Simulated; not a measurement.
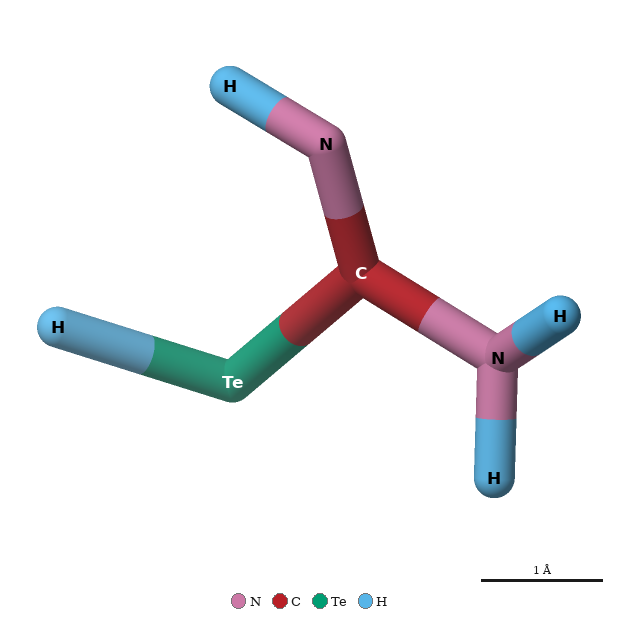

The picture shows the input geometry.

The calculation was set up as follows.

```yaml
crystal:
  periodic: [false, false, false]
  atoms:
    - {symbol: N, position_ang: [-0.847006, 1.116215, 0.092999]}
    - {symbol: C, position_ang: [-0.007031, 0.200719, -0.112460]}
    - {symbol: N, position_ang: [1.334350, 0.444109, -0.186581]}
    - {symbol: Te, position_ang: [-0.431725, -1.878801, -0.535133]}
    - {symbol: H, position_ang: [-1.808725, 0.818295, -0.005535]}
    - {symbol: H, position_ang: [1.602117, 1.389267, 0.049808]}
    - {symbol: H, position_ang: [1.959569, -0.279554, 0.123196]}
    - {symbol: H, position_ang: [-1.709449, -1.867350, 0.518005]}
basis:
  gaussian: {orbitals: def2-SVP}
hamiltonian: {xc: {name: BLYP}, dispersion: d4}
md: {timestep: 1 fs, n_steps: 50, ensemble: nvt_nose_hoover, temperature: 1500, initial_velocities: maxwell_boltzmann, seed: 1}
```

It was started with:

```sh
dft run in.yaml --threads 2 --pin off --events-out ev --progress --plain --max-ram 4352MiB
```

What the program printed (its end):

```
mean field -11368.29901978 eV, -417.7772832669 hartree, gradient 2.6e-5 eV, S^2 0.000000; 1 other end points of the search recorded, 0 dependent functions left out
the calculation of the forces begins
reference -11368.29934134 eV, -417.7772950841 hartree; 24, 24 occupied and 64, 64 virtual orbitals, 1054 factors
md step    50: t =    50.00 fs  T =   972.2 K  F+E_penalty+E_count = -11368.68119272 eV  E_kin = 0.753995 eV  conserved = -11367.99902808 eV  (51 SCF iters, 5 dispersion substeps)
Total energy: -11368.68151428 eV, -417.7913396808 hartree
Atom 0 at    -0.827083     1.365762     0.069626 Å, force    -0.518007    -2.181431     0.301377 eV/Å
Atom 1 at    -0.081309     0.298174    -0.086665 Å, force     1.519145     1.391669    -0.073154 eV/Å
Atom 2 at     1.347104     0.473437    -0.124245 Å, force    -1.551378     1.157687     0.617805 eV/Å
Atom 3 at    -0.435020    -1.918645    -0.546070 Å, force    -0.150275     0.284728    -0.548879 eV/Å
Atom 4 at    -1.881795     1.193795     0.215058 Å, force     1.736041    -0.056994    -0.411509 eV/Å
Atom 5 at     1.645126     1.339855     0.335391 Å, force    -0.153783     0.252384    -0.255749 eV/Å
Atom 6 at     2.149266    -0.132284    -0.279809 Å, force    -0.738825    -0.920444    -0.095812 eV/Å
Atom 7 at    -1.020939    -2.333414     0.950579 Å, force    -0.142918     0.072402     0.465922 eV/Å
Dipole moment:     0.270006    -0.121537     0.131310 e Å
```

The calculation finished and met its thresholds.

The calculation behind this (8 atoms in its input) needed 58 s on 2 threads of Arm Neoverse V2. The host was shared, so the time is rough. The program was a development build.
